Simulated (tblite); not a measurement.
# Run report: C6H11NO, molecular dynamics

System: C6H11NO, SMILES O=CNC1CCCC1.
Method: GFN2-xTB Langevin dynamics, gas phase (tblite 0.8.0).

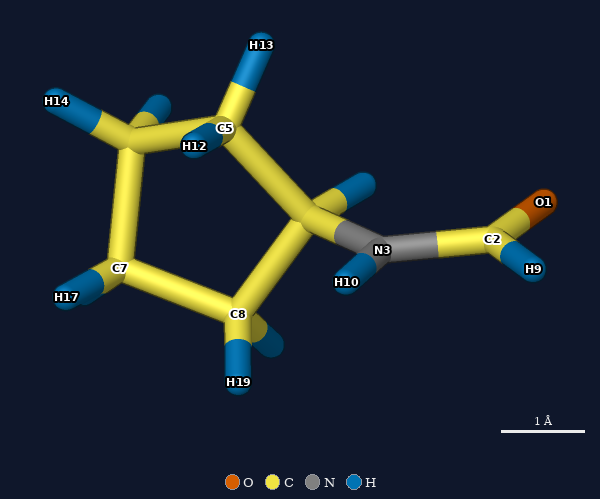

Figure 1. The starting structure (stick view, seen at a tilt; atoms are numbered from 1 in the order of the input). Bond lengths as drawn: C–C 1.52 to 1.54 Å, C–H 1.09 to 1.11 Å, C–N 1.34 to 1.44 Å, C–O 1.21 Å and H–N 1.01 Å.

### Input file
```
{"job": {"kind": "md", "xc": "GFN2-xTB", "basis": "xTB", "temperature": 200, "steps": 2000, "every": 50}, "charge": 0, "multiplicity": 1}
O      3.114989    -1.327088    -0.112738
C      2.903641    -0.225410     0.327494
N      1.700585     0.369481     0.407887
C      0.479641    -0.260327    -0.037138
C     -0.235062     0.525746    -1.143489
C     -1.674932     0.040205    -1.031940
C     -1.916396     0.006010     0.478239
C     -0.566542    -0.401592     1.090062
H      3.709860     0.423102     0.721788
H      1.625377     1.298765     0.790884
H      0.777517    -1.243516    -0.410145
H     -0.183269     1.595198    -0.926241
H      0.203245     0.349282    -2.123724
H     -2.379134     0.688511    -1.550937
H     -1.757201    -0.964016    -1.449517
H     -2.712512    -0.685946     0.747555
H     -2.204596     0.999267     0.825371
H     -0.589970    -1.424509     1.461274
H     -0.305047     0.246088     1.927853
```

The first line tells a small driver script what to run in tblite; the rest is the geometry in Å.

Run as:
```bash
OMP_NUM_THREADS=1 python <driver script> task.json out
```

### Output
```
t/fs     T/K      E/eV
    0.0   162.5   -692.86353
   25.0    98.5   -692.57258
   50.0   208.6   -692.67608
   75.0   129.6   -692.47213
  100.0   149.8   -692.51476
  125.0   218.4   -692.41733
  150.0   256.7   -692.43830
  175.0   268.2   -692.45542
  200.0   302.8   -692.44264
  225.0   227.1   -692.28291
  250.0   230.3   -692.38327
  275.0   248.1   -692.42700
  300.0   166.0   -692.37253
  325.0   258.0   -692.53704
  350.0   133.4   -692.39987
  375.0   186.4   -692.45972
  400.0   192.8   -692.40581
  425.0   161.4   -692.27987
  450.0   265.2   -692.41310
  475.0   232.7   -692.56031
  500.0   199.0   -692.45568
  525.0   273.3   -692.49555
  550.0   212.4   -692.40774
  575.0   261.8   -692.56976
  600.0   256.9   -692.39788
  625.0   212.5   -692.45537
  650.0   188.9   -692.36609
  675.0   235.3   -692.39691
  700.0   169.1   -692.35758
  725.0   194.0   -692.40395
  750.0   162.0   -692.52473
  775.0   153.4   -692.46532
  800.0   191.9   -692.50624
  825.0   167.8   -692.48263
  850.0   163.1   -692.45254
  875.0   169.6   -692.44498
  900.0   198.3   -692.48458
  925.0   214.8   -692.44979
  950.0   191.1   -692.37390
  975.0   207.2   -692.53331
 1000.0   221.2   -692.47965
```

### Trajectory as extended XYZ (Å, eV, eV/Å), 11 of the 41 frames kept, from step=0 to step=40
```
19
Properties=species:S:1:pos:R:3:forces:R:3 step=0 time_fs=0.0 energy=-692.86353 temperature=162.5
O     3.1150   -1.3271   -0.1127   -0.0015  -0.0018   0.0002
C     2.9036   -0.2254    0.3275   -0.0030   0.0020  -0.0015
N     1.7006    0.3695    0.4079   -0.0025   0.0029   0.0003
C     0.4796   -0.2603   -0.0371   -0.0032  -0.0054   0.0016
C    -0.2351    0.5257   -1.1435    0.0026  -0.0006   0.0005
C    -1.6749    0.0402   -1.0319    0.0041   0.0037  -0.0025
C    -1.9164    0.0060    0.4782    0.0013   0.0007  -0.0043
C    -0.5665   -0.4016    1.0901   -0.0050  -0.0031   0.0006
H     3.7099    0.4231    0.7218   -0.0011   0.0059   0.0010
H     1.6254    1.2988    0.7909   -0.0015   0.0070  -0.0033
H     0.7775   -1.2435   -0.4101   -0.0014  -0.0057  -0.0014
H    -0.1833    1.5952   -0.9262    0.0029  -0.0018   0.0006
H     0.2032    0.3493   -2.1237   -0.0015  -0.0020   0.0008
H    -2.3791    0.6885   -1.5509    0.0007   0.0005   0.0016
H    -1.7572   -0.9640   -1.4495    0.0013   0.0036   0.0054
H    -2.7125   -0.6859    0.7476    0.0018   0.0055   0.0029
H    -2.2046    0.9993    0.8254    0.0053  -0.0031  -0.0012
H    -0.5900   -1.4245    1.4613    0.0001  -0.0013  -0.0021
H    -0.3050    0.2461    1.9279    0.0004  -0.0069   0.0008
19
Properties=species:S:1:pos:R:3:forces:R:3 step=4 time_fs=100.0 energy=-692.51476 temperature=149.8
O     3.1232   -1.3467    0.1521    0.4425  -1.6908  -0.9693
C     2.8092   -0.2699    0.5281   -1.0945   1.3312   1.3436
N     1.5602    0.2684    0.4306    1.2136   1.4099   0.6831
C     0.4344   -0.3996   -0.1061   -0.0844  -0.5977  -0.5493
C    -0.2913    0.3976   -1.2050   -0.4318   0.3273   0.5589
C    -1.7720    0.0917   -0.9492   -0.2633  -0.5361  -1.4112
C    -1.8950    0.0884    0.5277    0.1179  -1.0172   0.7975
C    -0.6383   -0.7058    0.9615    0.2595   0.8890   0.6539
H     3.4938    0.3180    1.1783   -0.1627   0.4149  -0.3589
H     1.3885    1.2147    0.7898    0.2379  -0.6132  -0.1446
H     0.8805   -1.3264   -0.5134   -0.4409   0.1249   0.0324
H    -0.0796    1.4686   -1.1304   -0.1495   0.0170   0.3941
H     0.0476    0.1360   -2.1738    0.1581  -0.5280  -0.9714
H    -2.4984    0.7435   -1.4065    0.0803   0.7402  -0.2945
H    -2.0432   -0.8870   -1.3630    0.3816  -0.1653   0.1068
H    -2.7747   -0.4173    0.9096   -0.3192  -0.0624  -0.0968
H    -1.9571    1.1232    0.8551    0.5040  -0.0214   0.4582
H    -0.7116   -1.7952    1.0145   -0.6846   0.3305   0.0727
H    -0.3511   -0.3259    1.9576    0.2355  -0.3529  -0.3053
19
Properties=species:S:1:pos:R:3:forces:R:3 step=8 time_fs=200.0 energy=-692.44264 temperature=302.8
O     3.0724   -1.7178    0.1887    0.8107  -0.6733  -0.4441
C     2.8207   -0.5615    0.3867    0.1387  -0.5817   0.4955
N     1.5760   -0.1110    0.4300   -0.7663   1.5139  -0.0224
C     0.4886   -0.8275   -0.1661   -1.2602   0.1992  -0.8821
C    -0.2505   -0.0289   -1.2987    0.5748   0.6992   0.4369
C    -1.7582    0.0019   -0.9502    0.6543   0.5576   1.1813
C    -1.7385   -0.1107    0.6111   -0.4617   0.7493  -1.5703
C    -0.6793   -1.1036    0.7960    2.3305  -1.1274   2.0986
H     3.5612    0.1935    0.6658    0.3145   0.1739   0.0540
H     1.4509    0.8636    0.6852   -0.2761  -0.1760  -0.1654
H     0.9513   -1.7439   -0.5585   -0.2400   0.0976   0.1649
H     0.1859    1.0043   -1.3567   -0.5593  -0.6391   0.2764
H    -0.0211   -0.4546   -2.2491   -0.1467  -0.4629  -0.7162
H    -2.1674    0.9728   -1.2091   -0.3274  -0.1568  -0.4287
H    -2.3493   -0.8368   -1.3354    0.3863   0.3602  -0.1941
H    -2.6898   -0.4075    0.9966   -0.5962  -0.3143   0.2218
H    -1.4755    0.8123    1.0885    0.1423   0.7418   0.0049
H    -1.0712   -2.0866    0.6048    0.0070  -0.5261   0.1085
H    -0.2122   -1.0484    1.8220   -0.7254  -0.4350  -0.6194
19
Properties=species:S:1:pos:R:3:forces:R:3 step=12 time_fs=300.0 energy=-692.37253 temperature=166.0
O     3.2227   -1.6367   -0.0872    0.0560   0.3861   0.8836
C     2.8274   -0.7508    0.6396   -1.0412   0.7217  -0.9892
N     1.5258   -0.2885    0.6006    0.6385  -1.5004  -0.3763
C     0.5084   -1.0835   -0.1125   -1.4742   1.6893  -0.1025
C    -0.2280   -0.2160   -1.2321    1.7040   1.1169   0.8291
C    -1.6010    0.2000   -0.6595    0.0619  -0.9241  -0.9091
C    -1.6172   -0.2619    0.7827   -0.6681  -2.3908  -1.2087
C    -0.6782   -1.4927    0.7878    0.3138   0.0303   0.9271
H     3.4805   -0.0909    1.2676   -0.2465  -0.4964  -0.1603
H     1.2156    0.4758    1.1742   -0.0239  -0.0623   0.0745
H     0.9676   -1.8818   -0.6401    0.7416  -0.7730   0.1140
H     0.4769    0.7109   -1.3763   -1.3842  -1.5932  -0.2500
H    -0.3201   -0.8281   -2.1416    0.1411   0.6051   0.2992
H    -1.8045    1.2433   -0.7914    0.0325   0.5921   0.0962
H    -2.3832   -0.3367   -1.2134    0.1311   0.0618   0.0410
H    -2.6127   -0.6069    1.0754    0.0255   0.3288   0.1379
H    -1.2877    0.4882    1.3993    0.7889   1.6177   1.6234
H    -1.2140   -2.3555    0.3685    0.2824   0.2723  -0.0460
H    -0.3831   -1.7785    1.8374   -0.0792   0.3181  -0.9839
19
Properties=species:S:1:pos:R:3:forces:R:3 step=16 time_fs=400.0 energy=-692.40581 temperature=192.8
O     3.4259   -1.3628   -0.2130   -0.6543   0.7187   0.9653
C     2.8546   -0.6649    0.6099    0.6648  -0.4906  -0.7768
N     1.5432   -0.5197    0.7689   -1.6431  -1.2737  -1.0035
C     0.5141   -1.3166    0.0453   -0.3621   0.1576   0.3249
C    -0.1570   -0.5041   -1.1074    2.2809   0.6538  -0.8400
C    -1.4753    0.0364   -0.5865    0.7888   1.0441   0.8325
C    -1.5106   -0.2990    0.9057    0.0407   0.2586   0.2756
C    -0.7045   -1.5831    0.9796   -0.1639  -1.0585   0.2646
H     3.3543   -0.0081    1.3380    0.5410   0.0141   0.0084
H     1.1301    0.0413    1.4809    0.1528   0.4071   0.3841
H     0.9932   -2.2408   -0.3293   -0.1239   0.4811   0.2400
H     0.6096    0.3137   -1.4806   -1.4931  -1.1257   0.9801
H    -0.2526   -1.1104   -2.0083   -0.2893  -0.2511   0.2081
H    -1.4817    1.1149   -0.7318   -0.3224   0.0961  -0.0416
H    -2.3416   -0.3837   -1.0085   -0.8118  -0.5975  -1.0018
H    -2.5195   -0.3446    1.3298    0.0833  -0.3850  -0.3029
H    -1.0400    0.4958    1.4559    0.5112   0.4058   0.3745
H    -1.3632   -2.3729    0.5637    0.5584   0.2123  -0.2037
H    -0.4832   -1.9737    2.0048    0.2422   0.7328  -0.6879
19
Properties=species:S:1:pos:R:3:forces:R:3 step=20 time_fs=500.0 energy=-692.45568 temperature=199.0
O     3.3639   -1.0969   -0.1972    0.7577   0.1297  -0.2685
C     2.8763   -0.2209    0.4614   -1.2427  -0.6669   0.7101
N     1.5652   -0.2349    0.8237   -1.4596   1.2600  -0.8283
C     0.6195   -1.1090    0.1040   -0.0751   0.5105   0.7483
C    -0.0908   -0.4199   -1.0712    0.3506   0.5346  -0.5085
C    -1.3018    0.3120   -0.4746    0.3671   0.9346   0.2726
C    -1.5041   -0.2458    0.9394    0.0845  -0.1086  -0.4722
C    -0.5534   -1.4294    1.0493    0.4714  -0.8752   0.6512
H     3.3671    0.5536    1.0464    0.7525   0.3556  -0.1876
H     1.0903    0.6727    1.0378    0.8500  -1.0428   0.0838
H     1.2067   -1.9731   -0.1896   -0.0656  -0.1772  -0.1094
H     0.6145    0.2914   -1.6311   -1.0495  -1.2205   0.5107
H    -0.5297   -1.2142   -1.6973    0.7170   0.3872  -0.1825
H    -1.1762    1.4007   -0.4248    0.4310  -0.0593   0.0650
H    -2.1900    0.2285   -1.0655   -0.4589  -0.5534  -0.5211
H    -2.5305   -0.5442    1.0722   -0.3363  -0.1358   0.2417
H    -1.2766    0.5387    1.6390    0.1286   0.1095   0.5643
H    -1.0401   -2.3530    0.6752    0.1809   0.4566   0.3189
H    -0.1930   -1.6128    2.1044   -0.4037   0.1613  -1.0886
19
Properties=species:S:1:pos:R:3:forces:R:3 step=24 time_fs=600.0 energy=-692.39788 temperature=256.9
O     3.6420   -0.7734   -0.1119    0.2901  -0.3833  -0.3966
C     2.9986    0.1094    0.3820    1.5669   0.6889   0.6556
N     1.7037    0.1221    0.5887   -1.7197  -0.4004  -0.5044
C     0.7461   -0.9284    0.1180    0.7074   1.7667   0.7698
C    -0.2342   -0.4066   -0.9112    1.1432   1.2021  -2.9756
C    -1.1091    0.6151   -0.1916   -0.6123  -1.2942  -0.3623
C    -1.2932   -0.1012    1.1468   -0.8290   0.1663   0.4344
C    -0.2157   -1.1957    1.2450   -0.2192  -0.8347   1.6268
H     3.5188    1.0362    0.8472   -0.5378  -0.7044  -0.5005
H     1.2953    0.9479    0.9685   -0.3106   0.3266   0.2181
H     1.4053   -1.7106   -0.1932    0.0376  -0.7320  -0.2405
H     0.2752    0.0738   -1.8380   -0.4334  -0.5786   1.3863
H    -0.8014   -1.2307   -1.3603   -0.0758   0.1067   0.4681
H    -0.6038    1.5502   -0.0291    0.1467   0.3802  -0.2794
H    -2.0716    0.7739   -0.7257    0.6842   0.0564   0.3606
H    -2.2917   -0.5629    1.2088    0.3075   0.1760   0.0334
H    -1.2434    0.6602    1.9213    0.1001  -0.2486   0.4212
H    -0.7003   -2.1688    1.0210    0.3343   0.3820   0.4679
H     0.2574   -1.2290    2.2946   -0.5801  -0.0756  -1.5830
19
Properties=species:S:1:pos:R:3:forces:R:3 step=28 time_fs=700.0 energy=-692.35758 temperature=169.1
O     3.6830   -0.6842   -0.1714   -0.8431  -0.6419  -0.1749
C     3.1603    0.3023    0.2937    1.5426   0.6290  -0.0172
N     1.8485    0.5605    0.4563    0.9566  -0.4187   0.2098
C     0.8777   -0.4611    0.0865    0.7462   0.9933  -0.3088
C    -0.1127    0.1349   -0.8814   -0.7466   1.3198  -0.4507
C    -1.2805    0.6161   -0.0167   -1.7371   0.4301   1.1484
C    -1.1168   -0.0178    1.4293    0.9149   0.9495  -1.1896
C     0.0730   -0.9931    1.2438   -0.7046   0.6092   0.9457
H     3.9411    1.0909    0.5580   -1.3879   0.2610   0.2917
H     1.5470    1.4032    0.9216   -0.0358  -0.1494  -0.1010
H     1.4372   -1.2259   -0.4224    0.5177  -0.4553  -0.0082
H     0.2593    0.9266   -1.6083   -0.1255  -0.8908   1.1356
H    -0.4890   -0.6712   -1.4705   -0.2325  -0.5344  -0.6571
H    -1.4457    1.7305    0.1278    0.5285  -1.1927  -0.5698
H    -2.2383    0.2068   -0.4317    0.6879   0.5369   0.1908
H    -2.0335   -0.4676    1.7602   -0.2226  -0.3937   0.0607
H    -0.8736    0.7787    2.1628    0.0251  -0.4301  -0.4162
H    -0.2800   -1.9839    1.0047   -0.1036  -0.2956   0.0352
H     0.6349   -1.0020    2.1770    0.2198  -0.3260  -0.1244
19
Properties=species:S:1:pos:R:3:forces:R:3 step=32 time_fs=800.0 energy=-692.50624 temperature=191.9
O     3.5375   -0.7633   -0.0276    0.4519  -0.1799  -0.3033
C     3.1026    0.3214    0.2477   -0.8652   0.0657   0.5568
N     1.7924    0.6511    0.1544    0.6086   2.6021   1.1696
C     0.7704   -0.2192   -0.2827    0.4273  -1.3391  -0.4581
C    -0.3245    0.5110   -1.0522   -0.2044   1.0420   0.9360
C    -1.3998    0.7984    0.0384    0.2692   0.8293   0.5326
C    -0.9063    0.1353    1.3617   -0.5591   0.3933  -0.9925
C     0.0826   -0.8927    0.9134    0.9472  -0.9216   0.0395
H     3.6947    1.1433    0.7015    0.0621  -0.1117  -0.2403
H     1.4804    1.5456    0.6151    0.4716  -1.2495  -0.7556
H     1.3299   -0.9819   -0.8570   -0.4047   0.1511  -0.1593
H     0.0388    1.4721   -1.5078   -0.2564  -1.0018   0.3172
H    -0.7217   -0.1326   -1.8011   -0.2742  -0.3119  -0.6481
H    -1.4694    1.8812    0.2623   -0.0222  -0.3540  -0.4395
H    -2.4146    0.4846   -0.1939    0.1786  -0.2464  -0.3574
H    -1.7390   -0.3027    1.8623   -0.5108  -0.2434   0.6093
H    -0.4972    0.9357    1.9429    0.4843   0.0804   0.6746
H    -0.4268   -1.7973    0.5873   -0.2533   0.0173  -0.2491
H     0.8432   -1.2839    1.6347   -0.5506   0.7779  -0.2325
19
Properties=species:S:1:pos:R:3:forces:R:3 step=36 time_fs=900.0 energy=-692.48458 temperature=198.3
O     3.6831   -0.5861   -0.2156   -0.4722   0.1775  -0.2362
C     3.0728    0.3932    0.1382    1.0973  -0.0192   1.0320
N     1.7684    0.6506    0.0705   -0.0262  -1.1332  -0.5886
C     0.7102   -0.2032   -0.4237    0.4578  -0.9519   0.5402
C    -0.3251    0.5828   -1.2012    0.4994   0.1633  -0.1918
C    -1.4173    0.8916   -0.2294   -1.2158   1.0773   0.9187
C    -0.9874    0.3899    1.1289   -0.2564  -1.3881   0.7227
C    -0.1203   -0.8343    0.7510    0.6291   1.4761   0.0103
H     3.6093    1.2083    0.7431   -0.3948  -0.3404  -0.6680
H     1.4457    1.5055    0.3946   -0.4887   1.6680   0.7600
H     1.1913   -0.9230   -1.0728    0.1728  -0.5331   0.0417
H     0.1347    1.4639   -1.6409   -0.0441   0.1530  -0.0468
H    -0.7386   -0.0044   -1.9867   -0.0592  -0.5269  -0.8027
H    -1.6156    1.9627   -0.2006   -0.2580   0.0707   0.0015
H    -2.3546    0.3689   -0.4290    0.0549   0.1637  -0.4955
H    -1.8506    0.0701    1.7411    0.2613   0.1594  -0.2431
H    -0.4339    1.0791    1.7400    0.3598   0.4643   0.0266
H    -0.7746   -1.5519    0.3037   -0.1511  -0.7493   0.0276
H     0.4473   -1.2165    1.6210   -0.1656   0.0687  -0.8086
19
Properties=species:S:1:pos:R:3:forces:R:3 step=40 time_fs=1000.0 energy=-692.47965 temperature=221.2
O     3.7522   -0.2450   -0.4422   -0.1345   0.1085   0.2944
C     3.1842    0.5799    0.2361    0.7675   0.2447   0.1997
N     1.8655    0.8153    0.2299   -0.0312  -0.1075  -0.3561
C     0.9662   -0.1315   -0.4335   -0.0934  -0.4870   1.1771
C    -0.0624    0.5298   -1.3405    1.0551   0.7085  -0.4200
C    -1.3592    0.5353   -0.6293   -2.1796  -0.9904   0.7173
C    -1.0720    0.1526    0.8082   -0.8869  -1.3483   1.1183
C     0.1152   -0.7935    0.7077    1.3095   0.3108   0.6033
H     3.7645    1.2376    0.9639   -0.5159  -0.2601  -0.5510
H     1.4842    1.6156    0.7182   -0.0241  -0.3365  -0.0394
H     1.6196   -0.8531   -0.9393   -0.1405   0.2013   0.0483
H     0.1840    1.5797   -1.5076    0.4930  -0.1023  -0.3281
H    -0.1024    0.0055   -2.2776   -0.0413  -0.0561  -0.4757
H    -1.8859    1.4791   -0.6646   -0.0723   0.2784  -0.1486
H    -2.0651   -0.2306   -0.9957    0.2840   0.2368  -0.2973
H    -1.9445   -0.3951    1.3078    0.9683   0.9188  -0.5924
H    -0.8389    1.0233    1.3800    0.1700   0.5431   0.5582
H    -0.2419   -1.7896    0.5301   -0.0567  -0.4419  -0.7417
H     0.7756   -0.9278    1.6229   -0.8709   0.5793  -0.7664
```

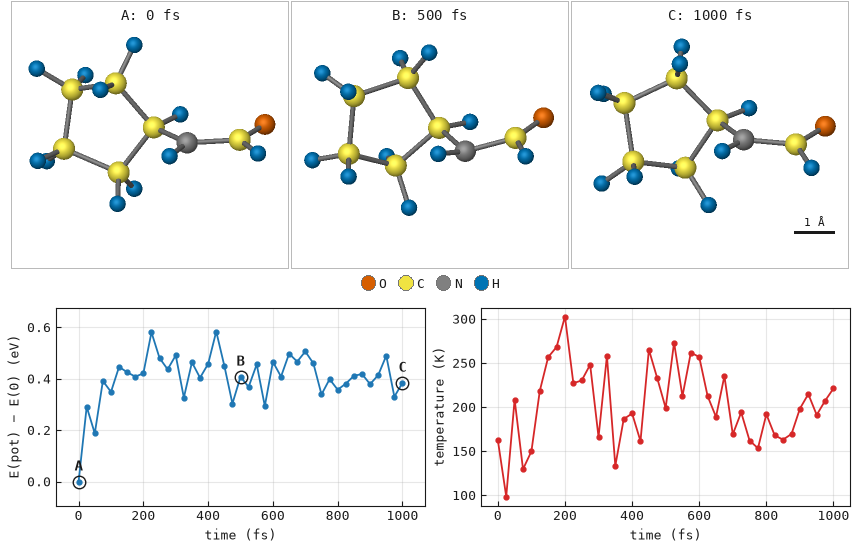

Figure 2. Frames of the molecular dynamics (ball-and-stick, seen at a tilt) above the curves, on which the letters mark them. The trajectory kept here has 41 frames over 1000 fs. The temperature starts at 162 K, ranges from 98 to 303 K and averages 202 K over the second half. The potential energy ends 0.384 eV above its first value. After an unweighted best fit of the last frame on the first, the root-mean-square displacement is 0.71 Å.

### Results in brief

```json
{"quantity": "outcome", "value": "finished"}
{"quantity": "mean temperature over the second half", "value": "202 K"}
{"quantity": "trajectory", "value": "41 frames kept, 1000 fs"}
{"quantity": "hardware", "value": "1 CPU thread, shared host"}
{"quantity": "wall time", "value": "31 s"}
{"quantity": "peak memory", "value": "0.18 GiB"}
```

Hardware: one thread of AMD EPYC. The machine was shared with other jobs.
